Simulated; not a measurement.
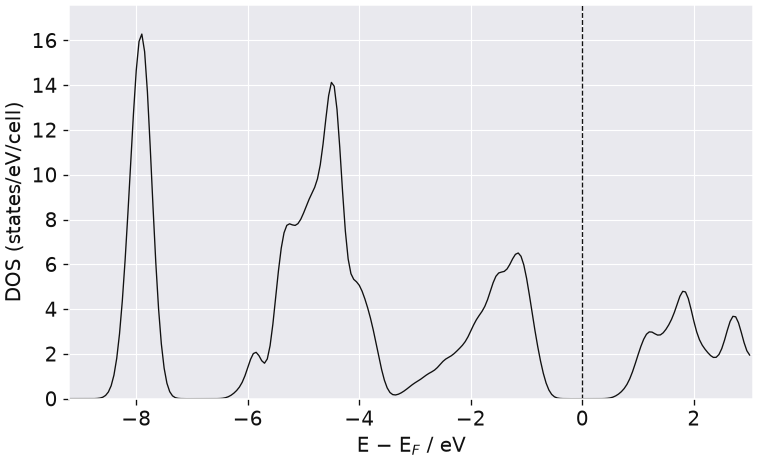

Density of states. Energies are counted from the Fermi level. The curve is built from the levels of the k mesh with Gaussians 0.3 eV wide, which also blur the band edges.

Input of the run:

```
crystal:
  lattice:
    - [3.2776165191, 0.0, 0.0]
    - [-1.6388082595, 2.8384991694, 0.0]
    - [0.0, 0.0, 17.4360553625]
  atoms:
    - { symbol: Sn, position: [0.0, 0.0, -0.0008397373] }
    - { symbol: Sn, position: [0.3333333333, 0.6666666667, 0.2485433752] }
    - { symbol: Sn, position: [0.0, 0.0, 0.4991602627] }
    - { symbol: Sn, position: [0.6666666667, 0.3333333333, 0.7485433752] }
    - { symbol: O, position: [0.0, 0.0, 0.1883421903] }
    - { symbol: O, position: [0.3333333333, 0.6666666667, 0.4389541719] }
    - { symbol: O, position: [0.0, 0.0, 0.6883421903] }
    - { symbol: O, position: [0.6666666667, 0.3333333333, 0.9389541719] }
kpoints:
  mp_grid: { grid: [12, 12, 2] }
  band_path:
    path:
      - [0.0, 0.0, 0.0]
      - [0.5, 0.0, 0.0]
      - [0.3333333333, 0.3333333333, 0.0]
      - [0.0, 0.0, 0.5]
      - [0.5, 0.0, 0.5]
      - [0.3333333333, 0.3333333333, 0.5]
    npoints: 1
hamiltonian:
  xc: r2scan
  dispersion: rvv10
scf:
  occupations: { method: fermi_dirac, width: 0.03 }
  n_extra_bands: 6
output:
  forces: true
  stress: true
  eigenvalues: true
```

Command:
```bash
dft run input.yaml --threads 4 --pin off --max-ram 4608MiB --backend cpu --events-out ev --progress --plain --runs-dir out
```

Metal or insulator, going by the density of states?

Answer. There is a gap; over the k points computed it is 1.45 eV (indirect; the smallest direct gap is 1.78 eV).

How wide is the upper valence band?

Answer. The upper group of valence states starts about 5.4 eV under the valence-band top (which lies at −0.7 eV on this axis), with a gap beneath it; it holds about 24 electrons a cell.

The r2SCAN+rVV10 single point behind this (8 atoms in its input) took 19 s (wall time) on 4 threads of Arm Neoverse V2, with a peak memory of 0.96 GiB. The host was shared, and the program was a development build.
